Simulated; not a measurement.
**CaSiS3 (model cell, started as cubic perovskite with Si in the octahedra): following an unstable mode**

Which phase does CaSiS3 (model cell, started as cubic perovskite with Si in the octahedra) fall into along its unstable mode, and how much energy does it gain?

Main program and level: unnamed code; DFT LDA, scalar-relativistic, plane waves, PAW; PAW set soft_1.

The structure was built from a prototype and need not be the compound's stable phase.

## 1. Set-up

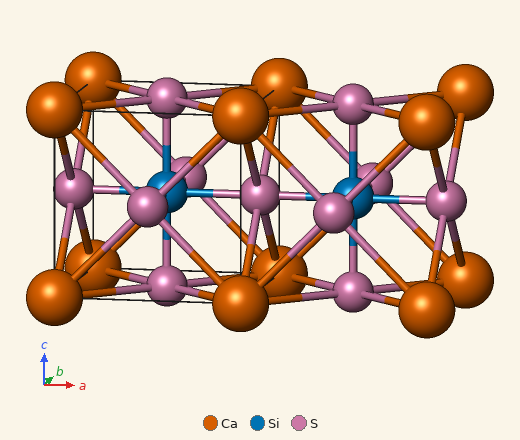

The cell as given, slightly off an axis (calcium orange, silicon blue, sulfur pink). 2×1×1 cells are drawn. Some periodic images of atoms are drawn too.

## 2. The dispersion

The cell comes from relaxations at this level that are not shown. Stability and thermal properties need the whole zone. Linear response on a 4×4×4 q mesh gives force constants as far as a supercell of that size would.

input.yaml

```yaml
crystal:
  lattice:
    - [4.5206973037, 0.0, 0.0]
    - [0.0, 4.5206973037, 0.0]
    - [0.0, 0.0, 4.5206973037]
  atoms:
    - { symbol: Ca, position: [0.0, 0.0, 0.0] }
    - { symbol: Si, position: [0.5, 0.5, 0.5] }
    - { symbol: S, position: [0.5, 0.5, 0.0] }
    - { symbol: S, position: [0.5, 0.0, 0.5] }
    - { symbol: S, position: [0.0, 0.5, 0.5] }
kpoints:
  mp_grid: { grid: [8, 8, 8] }
hamiltonian:
  xc: lda
  pseudopotentials: { kind: paw, paw: { folder: soft_1 }, xc_functional: pbe }
scf:
  occupations: { method: methfessel_paxton, width: 0.2 }
output:
  eigenvalues: true
phonons:
  method: dfpt
  qmesh: [4, 4, 4]
  temperatures: { t_max: 1000, t_step: 50 }
  qpath:
    path:
      - [[0.0, 0.0, 0.0], [0.0, 0.5, 0.0], [0.5, 0.5, 0.0], [0.0, 0.0, 0.0], [0.5, 0.5, 0.5], [0.0, 0.5, 0.0]]
      - [[0.5, 0.5, 0.5], [0.5, 0.5, 0.0]]
    npoints: 10
```

Command:

```console
> dft run input.yaml --threads 4 --pin off --max-ram 16384MiB --backend cpu --events-out ev --progress --plain --runs-dir out
```

Numbers of over 12 decimals in the logs are rounded to 6 here.

The log of the run:

```text
Engine: dft, aarch64-unknown-linux-gnu
Pseudopotentials: kind: paw
Pseudopotential: Ca, paw, valence charge 10, recommended cutoff 420 eV (normal), soft_1/Ca.paw
Pseudopotential: Si, paw, valence charge 4, recommended cutoff 420 eV (normal), soft_1/Si.paw
Pseudopotential: S, paw, valence charge 6, recommended cutoff 420 eV (normal), soft_1/S.paw
Functional definition: SPW92
  exchange = slater_x
  correlation = pw_c
Crystal: 5 atoms, lattice volume = 92.388 Å³
Basis set: ecut = 420 eV, 1839 PW (Γ), exchange–correlation on 64×64×64 points (8 copies of the dense FFT grid, shifted against one another)
Bands: 21, of which v1, the nominal top of the filled ones, is band 16 counted from 1 (15 counted from 0)
Symmetry: 48 space group operations
k-points: 35 of 512
Non-local potential: Ca, projectors of the file, l = 0: 3, l = 1: 2, l = 2: 2
Non-local potential: Si, projectors of the file, l = 0: 2, l = 1: 2, l = 2: 1
Non-local potential: S, projectors of the file, l = 0: 2, l = 1: 2, l = 2: 1
PAW form: soft (Blöchl's): semilocal exchange-correlation on the pseudo side does not see the compensation charge
PAW frozen core: Ca, regenerated for the run's functional, and the local potential with it (the file was generated under x = pbe(κ = 0.804, μ = 0.219515), c = pbe(β = 0.066725))
PAW frozen core: Si, regenerated for the run's functional, and the local potential with it (the file was generated under x = pbe(κ = 0.804, μ = 0.219515), c = pbe(β = 0.066725))
PAW frozen core: S, regenerated for the run's functional, and the local potential with it (the file was generated under x = pbe(κ = 0.804, μ = 0.219515), c = pbe(β = 0.066725))
PAW one-centre angular grid: Ca, 110 points (default); XC on 64 Gauss nodes
PAW one-centre angular grid: Si, 110 points (default); XC on 64 Gauss nodes
PAW one-centre angular grid: S, 110 points (default); XC on 64 Gauss nodes
Initial density: superposition of atomic densities (chi_scale 0.1, normalization cell, long waves kept (reshape's long-wave potential 0.00 eV rms))
Initial wavefunctions: pseudopotential atomic-orbital guess
Functional: x = slater, c = lda
SCF iter   1: F=—  HF=-4995.317620 eV  |F-HF|=—  |Δ(HF+E_count)|=         —  Δρ=4.08e-2  dr2=3.31e0  ethr=3.10e-3  ⟨swp⟩=8.1  Hψ=4732  notcnv=0
preconditioner: auto → Kerker (q_TF=auto, 2.286 Å⁻¹)  [metal: Δε(μ)=0.029 eV  Ē_g=7.711 eV  σ=0.200 eV  W_gap=0.12  n_scr=18 (ndim 8)  ℏωp=18.9 eV  f_vac=0.000  D(μ)=2.21/eV (n_scr^D=18)]
SCF iter   2: F=—  HF=-4994.516325 eV  |F-HF|=—  |Δ(HF+E_count)|=   8.01e-1  S|Δr|=    0.00e0  Δρ=1.94e-2  dr2=8.08e-1  ethr=3.10e-3  ⟨swp⟩=3.2  Hψ=1828  notcnv=0  defer=19
SCF iter   3: F=—  HF=-4994.253445 eV  |F-HF|=—  |Δ(HF+E_count)|=   2.63e-1  S|Δr|=    0.00e0  Δρ=5.93e-3  dr2=9.11e-2  ethr=2.52e-3  ⟨swp⟩=3.5  Hψ=1694  notcnv=0  defer=19
SCF iter   4: F=—  HF=-4994.222583 eV  |F-HF|=—  |Δ(HF+E_count)|=   3.09e-2  S|Δr|=    0.00e0  Δρ=1.62e-3  dr2=3.98e-3  ethr=2.85e-4  ⟨swp⟩=2.7  Hψ=1498  notcnv=0  defer=19
SCF iter   5: F=—  HF=-4994.221596 eV  |F-HF|=—  |Δ(HF+E_count)|=   9.87e-4  S|Δr|=    0.00e0  Δρ=3.74e-4  dr2=2.15e-4  ethr=1.24e-5  ⟨swp⟩=2.3  Hψ=1149  notcnv=0  defer=19
SCF iter   6: F=—  HF=-4994.221557 eV  |F-HF|=—  |Δ(HF+E_count)|=   3.88e-5  S|Δr|=    0.00e0  Δρ=1.02e-4  dr2=1.62e-5  ethr=6.72e-7  ⟨swp⟩=2.1  Hψ=1243  notcnv=0  defer=19
SCF iter   7: F=—  HF=-4994.221554 eV  |F-HF|=—  |Δ(HF+E_count)|=   2.75e-6  S|Δr|=    0.00e0  Δρ=2.06e-5  dr2=8.49e-7  ethr=5.06e-8  ⟨swp⟩=2.0  Hψ=1037  notcnv=0  defer=19
SCF iter   8: F=—  HF=-4994.221552 eV  |F-HF|=—  |Δ(HF+E_count)|=   2.02e-6  S|Δr|=    0.00e0  Δρ=3.30e-6  dr2=1.22e-8  ethr=2.65e-9  ⟨swp⟩=2.0  Hψ=1280  notcnv=0  defer=19
SCF iter   9: F=—  HF=-4994.221552 eV  |F-HF|=—  |Δ(HF+E_count)|=   1.18e-9  S|Δr|=    0.00e0  Δρ=7.65e-7  dr2=5.71e-10  ethr=3.80e-11  ⟨swp⟩=2.3  Hψ=1105  notcnv=0  defer=19
SCF iter  10: F=-4994.221552 eV  HF=-4994.221552 eV  |F-HF|=4.55e-12  |Δ(HF+E_count)|=  8.19e-11  S|Δr|=    0.00e0  Δρ=8.28e-8  dr2=5.59e-12  ethr=1.00e-12  ⟨swp⟩=11.7  Hψ=5651  notcnv=0
SCF 1 converged in 10 iterations: F = -4994.221552 eV  dr2 = 5.59e-12
  greatest PAW one-centre occupation: 0.995 electrons in one spin orbital (limit 2), on the Ca atom at site 0 (counted from 0), in its partial waves of l = 0
Initial density: read from a saved state, or passed on in memory by an earlier SCF of this step, an earlier step, the calling program or the single point that the run made first
iter 1 solved again at ethr=6.50e-7 eV; its pass at ethr=3.10e-3 eV (dr2=2.08e-4 eV) is discarded
SCF iter   1: F=—  HF=-4994.221556 eV  |F-HF|=—  |Δ(HF+E_count)|=         —  Δρ=1.45e-6  dr2=1.22e-9  ethr=6.50e-7  ⟨swp⟩=4.0  Hψ=6870  notcnv=0
eigensolver tolerance schedule: the retry pair's looser diagonalisation over-reported the residual by 169683.69 of it (diagonalisation noise at an unbounded share of the residual, at the tolerance the schedule requests for it); recorded, not acted on — ethr = c·dr2/N_el stays at c = 1.0e-1
preconditioner: auto → Kerker (q_TF=auto, 2.286 Å⁻¹)  [metal: Δε(μ)=0.017 eV  Ē_g=9.055 eV  σ=0.200 eV  W_gap=0.07  n_scr=18 (ndim 8)  ℏωp=18.9 eV  f_vac=0.000  D(μ)=2.45/eV (n_scr^D=18)]
SCF iter   2: F=—  HF=-4994.221552 eV  |F-HF|=—  |Δ(HF+E_count)|=   3.29e-6  S|Δr|=    0.00e0  Δρ=7.63e-7  dr2=3.83e-10  ethr=3.83e-12  ⟨swp⟩=5.1  Hψ=2474  notcnv=0
SCF iter   3: F=—  HF=-4994.221552 eV  |F-HF|=—  |Δ(HF+E_count)|=  7.82e-11  S|Δr|=    0.00e0  Δρ=4.90e-7  dr2=1.49e-10  ethr=1.20e-12  ⟨swp⟩=1.2  Hψ=750  notcnv=0
SCF iter   4: F=—  HF=-4994.221552 eV  |F-HF|=—  |Δ(HF+E_count)|=  4.09e-11  S|Δr|=    0.00e0  Δρ=2.25e-7  dr2=3.04e-11  ethr=1.00e-12  ⟨swp⟩=1.0  Hψ=735  notcnv=0
SCF iter   5: F=-4994.221552 eV  HF=-4994.221552 eV  |F-HF|=4.55e-12  |Δ(HF+E_count)|=  7.28e-12  S|Δr|=    0.00e0  Δρ=1.06e-7  dr2=6.40e-12  ethr=1.00e-12  ⟨swp⟩=4.9  Hψ=2412  notcnv=0
SCF 2 converged in 5 iterations: F = -4994.221552 eV  dr2 = 6.40e-12
phonons: the bands overlap, so this run is a metal and interpolates without the dipole-dipole term. If the crystal is really an insulator or semiconductor, its LO-TO splitting is missing
NSCF: frozen V_eff on 35 k-points
NSCF: frozen V_eff on 125 k-points
DFPT response loops at q = (0, 0, 0) (fractional): preconditioner auto → Kerker (q_TF=auto, 2.286 Å⁻¹) (partly filled bands, converged f_vac=0.000); β = 1.00, the filter's whole step (`scf.mixing.beta` (0.50) is not read by the response loops under this deck's `scf.mixing.preconditioner`; to damp them name `kerker` or `kerker_dos`, under which they read `scf.mixing.beta`, and type it under 1.00, their step now; both keys bind the ground state too); Broyden in place of MSR1
NSCF: frozen V_eff on 400 k-points
DFPT response loops at q = (0, 0, 0.25) (fractional): mixed as the last ones told, above
NSCF: frozen V_eff on 250 k-points
DFPT response loops at q = (0, 0, -0.5) (fractional): mixed as the last ones told, above
NSCF: frozen V_eff on 640 k-points
DFPT response loops at q = (0, 0.25, 0.25) (fractional): mixed as the last ones told, above
NSCF: frozen V_eff on 400 k-points
DFPT response loops at q = (0, 0.25, -0.5) (fractional): mixed as the last ones told, above
NSCF: frozen V_eff on 250 k-points
DFPT response loops at q = (0, -0.5, -0.5) (fractional): mixed as the last ones told, above
NSCF: frozen V_eff on 1024 k-points
DFPT response loops at q = (0.25, 0.25, 0.25) (fractional): mixed as the last ones told, above
NSCF: frozen V_eff on 640 k-points
DFPT response loops at q = (0.25, 0.25, -0.5) (fractional): mixed as the last ones told, above
NSCF: frozen V_eff on 400 k-points
DFPT response loops at q = (0.25, -0.5, -0.5) (fractional): mixed as the last ones told, above
NSCF: frozen V_eff on 250 k-points
DFPT response loops at q = (-0.5, -0.5, -0.5) (fractional): mixed as the last ones told, above
SCF converged after 10 iterations
Stability not checked: this state was not tested for a lower state beside it, because cold or Methfessel-Paxton smearing, or corrected tetrahedra, fill the levels in a way that the test cannot read (fill_not_monotonic; see scf.lower_state_search)
Free energy (F): -4994.221552 eV
Harris-Foulkes:  -4994.221552 eV  (|F-HF|=4.55e-12)
Internal energy: -4994.212786 eV  (E = F + TS)
E sigma→0 (E₀):  -4994.219361 eV
Entropy (-TS):   -0.008766 eV (-1.753 meV/atom)
Fermi energy:    7.983078 eV
--- Per-component energies (eV) ---
  E_band       = -98.706480
  E_kinetic    = 620.248897
  E_local      = -980.339039  (includes V_loc(G=0)·N_el)
  E_nonlocal   = 222.070769
  E_hartree    = 302.536469
  E_xc         = -450.648542
  E_vxc        = -459.818511  (∫ρ·V_xc dr)
  E_paw        = -3038.144431  (= ΣΔE_a)
  E_vpaw       = -105.941617  (= ΣTr[D̂ρ^β])
  E_aug_tail   = 0.000031  (compensation charges beyond the density's cutoff)
  E_ewald      = -1670.764030
  E_core_change = 0.827090  (= ΣΔE_core)
  E_smearing   = -0.008766  (= −TS)
  E_closure    = 0.000000  (closes the sum)
  Σ components = -4994.221552   (vs F -4994.221552, Δ=0.00e0)
--- Band table (eV; the first three rows and the last of 35) ---
  k-point 0: bands = [... 12 lower, 6.6783, 6.6783, 7.0479, 7.0479, 7.0479, 10.4999, 10.4999, 10.6296, ... 1 higher]
  k-point 1: bands = [... 12 lower, 6.4747, 6.4747, 6.8306, 6.9429, 6.9429, 10.6390, 10.7066, 10.8455, ... 1 higher]
  k-point 2: bands = [... 12 lower, 5.9770, 6.0324, 6.8090, 6.8090, 6.8581, 10.9259, 10.9818, 11.6029, ... 1 higher]
  k-point 34: bands = [... 12 lower, 6.0445, 8.4758, 8.4758, 8.4758, 10.2653, 10.3830, 10.3830, 10.3830, ... 1 higher]
--- Phonons (Γ-DFPT): 4 representative perturbations + reference (Σ response iterations 12) ---
  ASR residual: 7.962e-5 → 0.000e0 eV/Å²; symmetrization residual: 6.519e-6 eV/Å²
  ASR residual per site (eV/Å²): 7.96e-5 8.15e-6 2.39e-5 2.39e-5 2.39e-5
  Γ frequencies (cm⁻¹): -131.24 -131.24 -131.24 -77.30 -77.30 -77.30 0.00 0.00 0.00 40.32 40.32 40.32 361.69 361.69 361.69
--- Phonons (arbitrary-q DFPT): 10 irreducible q on the 4×4×4 mesh ---
  q = [0.0000, 0.0000, 0.0000] (star 1, of the zone-centre solve; hermiticity 1.18e-6, symmetrization 3.00e-14): -131.24 -131.24 -131.24 -77.30 -77.30 -77.30 -0.00 -0.00 0.00 40.32 40.32 40.32 361.69 361.69 361.69
  q = [0.0000, 0.0000, 0.2500] (star 6, 9 solved perturbations in 1560 linear systems a pass and spin channel, the states on 200 of 512 k-point pairs; hermiticity 1.28e-6, symmetrization 1.74e-13): -125.54 -118.32 -118.32 -98.69 -78.64 -78.64 36.34 36.34 44.41 70.46 70.46 188.36 337.39 356.91 356.91
  q = [0.0000, 0.0000, -0.5000] (star 3, 9 solved perturbations in 975 linear systems a pass and spin channel, the states on 125 of 512 k-point pairs; hermiticity 8.36e-7, symmetrization 3.67e-9): -124.75 -103.88 -95.71 -95.71 -95.01 -95.01 36.91 36.91 60.28 85.91 85.91 306.62 326.58 354.24 354.24
  q = [0.0000, 0.2500, 0.2500] (star 12, 9 solved perturbations in 2460 linear systems a pass and spin channel, the states on 320 of 512 k-point pairs; hermiticity 1.12e-6, symmetrization 1.44e-14): -160.01 -125.70 -106.38 -96.02 -75.03 18.71 36.62 38.44 65.43 96.44 201.92 213.19 317.23 352.06 368.79
  q = [0.0000, 0.2500, -0.5000] (star 12, 15 solved perturbations on 200 of 512 k-point pairs; hermiticity 1.06e-6, symmetrization 1.36e-8): -169.41 -134.44 -115.40 -86.93 -81.46 38.98 60.19 61.74 108.80 112.80 225.46 295.38 321.57 349.80 370.39
  q = [0.0000, -0.5000, -0.5000] (star 3, 9 solved perturbations in 975 linear systems a pass and spin channel, the states on 125 of 512 k-point pairs; hermiticity 1.17e-6, symmetrization 2.42e-9): -167.01 -142.96 -142.96 -70.27 -70.27 40.89 78.54 78.54 119.01 147.60 278.46 337.18 337.18 347.58 364.84
  q = [0.2500, 0.2500, 0.2500] (star 8, 4 solved perturbations in 1376 linear systems a pass and spin channel, the states on 512 of 512 k-point pairs; hermiticity 7.74e-7, symmetrization 7.50e-14): -156.85 -156.85 -155.69 -70.99 -70.99 24.79 79.08 79.74 79.74 215.81 215.81 235.78 315.34 315.34 398.59
  q = [0.2500, 0.2500, -0.5000] (star 12, 9 solved perturbations in 2460 linear systems a pass and spin channel, the states on 320 of 512 k-point pairs; hermiticity 9.04e-7, symmetrization 3.89e-9): -172.04 -169.59 -154.32 -67.54 -58.12 6.87 90.74 107.72 119.36 230.64 246.01 284.95 309.75 335.09 403.24
  q = [0.2500, -0.5000, -0.5000] (star 6, 9 solved perturbations in 1560 linear systems a pass and spin channel, the states on 200 of 512 k-point pairs; hermiticity 9.47e-7, symmetrization 5.18e-10): -172.97 -172.97 -172.92 -57.79 -57.79 -23.40 115.53 115.53 141.46 252.97 273.03 289.75 349.80 349.80 407.37
  q = [-0.5000, -0.5000, -0.5000] (star 1, 4 solved perturbations in 350 linear systems a pass and spin channel, the states on 125 of 512 k-point pairs; hermiticity 5.87e-7, symmetrization 8.04e-10): -181.94 -181.94 -181.94 -52.45 -52.45 -52.45 136.94 136.94 136.94 270.19 270.19 363.66 363.66 363.66 413.34
  sum rule: each row above includes the acoustic sum rule's correction from the zone centre's row sums; it moved no ω² by more than (0.74 cm⁻¹)²
  mesh force constants: q→R imaginary residual 6.41e-19; ASR residual 7.962e-5 → 0.000e0 eV/Å²; symmetrization residual 1.599e-14 eV/Å²
  interpolated dispersion: 62 rows × 15 modes
  density of states and harmonic sums: on the 16×16×16 q-mesh, interpolated from the force constants of a 4×4×4 supercell (no non-analytic term)
  largest difference from the sums on the solved wave vectors: F 4.87e-2 eV, S 5.51e-5 and C_V 9.03e-6 eV/K
  zero-point energy: 0.119301 eV/cell   skipped modes (ω ≤ 0): 903, of them read as no rigid motion or as one in doubt: 900 (5.386e0 modes/cell left out, lowest -181.94 cm⁻¹)   left out of the sums: 3.59e-1 of the cell's modes: C_V's classical limit lies that fraction below 3 k_B per atom; for a crystal, a wire or a layer, F and S can be off by more, and a phonons.interpolated_qmesh denser along its periods is the remedy for the sampling
```

The job ended after 11 min (4 threads of Arm Neoverse V1, shared host; peak memory 2.2 GiB; 42 min of CPU time).

Reading the cycles: dr2 is the Hartree energy of the density residual (eV), the measure of convergence; HF is the Harris–Foulkes estimate of the energy, which meets the free energy F at convergence.

Numbers from this step:

```yaml
volume_per_atom: 18.48 Å³
gap_on_the_k_mesh: 0 eV
sum_rule_residual_before_enforcement: 7.96e-5 eV/Å²
lowest_frequency_on_the_path: -181.9 cm⁻¹
point_group: m-3m
highest_frequency_on_the_path_or_at_a_solved_wavevector: 416.4 cm⁻¹
highest_optical_mode_at_the_zone_centre_no_lo_to_term: 361.7 cm⁻¹
lowest_optical_zone_centre_mode: -131.2 cm⁻¹
lowest_mode_on_the_q_mesh_acoustic_modes_at_gamma_apart: -181.9 cm⁻¹
```

Frequencies (cm⁻¹) solved at each irreducible wavevector; negative means imaginary. Frequencies by wavevector, by row:

```
q in reciprocal lattice units  star  mode 1  mode 2  mode 3  mode 4  mode 13  mode 14  mode 15
                        0 0 0     1  -131.2  -131.2  -131.2   -77.3    361.7    361.7    361.7
                     0 0 0.25     6  -125.5  -118.3  -118.3   -98.7    337.4    356.9    356.9
                     0 0 -0.5     3  -124.8  -103.9   -95.7   -95.7    326.6    354.2    354.2
                  0 0.25 0.25    12    -160  -125.7  -106.4     -96    317.2    352.1    368.8
                  0 0.25 -0.5    12  -169.4  -134.4  -115.4   -86.9    321.6    349.8    370.4
                  0 -0.5 -0.5     3    -167    -143    -143   -70.3    337.2    347.6    364.8
               0.25 0.25 0.25     8  -156.8  -156.8  -155.7     -71    315.3    315.3    398.6
               0.25 0.25 -0.5    12    -172  -169.6  -154.3   -67.5    309.8    335.1    403.2
               0.25 -0.5 -0.5     6    -173    -173  -172.9   -57.8    349.8    349.8    407.4
               -0.5 -0.5 -0.5     1  -181.9  -181.9  -181.9   -52.5    363.7    363.7    413.3
```

Interpolated from a 4×4×4 q mesh. Phonon branches along the path, in cm⁻¹:

```
    point  branch 1  branch 2  branch 3  branch 4  branch 12  branch 13  branch 14  branch 15
        Γ      -131      -131      -131       -77         40        362        362        362
        X      -125      -104       -96       -96        307        327        354        354
        M      -167      -143      -143       -70        337        337        348        365
        Γ      -131      -131      -131       -77         40        362        362        362
        R      -182      -182      -182       -52        364        364        364        413
        X      -125      -104       -96       -96        307        327        354        354
jump to R      -182      -182      -182       -52        364        364        364        413
        M      -167      -143      -143       -70        337        337        348        365
```

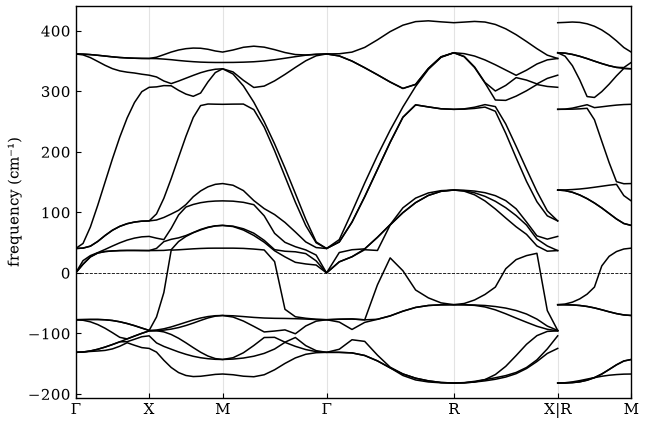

Phonon branches along the path.

Symmetry leaves 10 wavevectors to solve. The lowest mode among them, the acoustic zeros apart, lies at q = (-0.5, -0.5, -0.5) and is imaginary, 181.9i cm⁻¹, so the energy falls along it.

(Part 1 of 3 ends here.)

[Logs are printed without paths, hosts, clocks, repeated set-up lines and the standing remarks that a program may print on its own settings, such as how far it seeks lower states.]

[Hosts, paths, dates, database ids (printed as entryN), source tags and the programs' standing remarks are cut or masked in the printed files.]
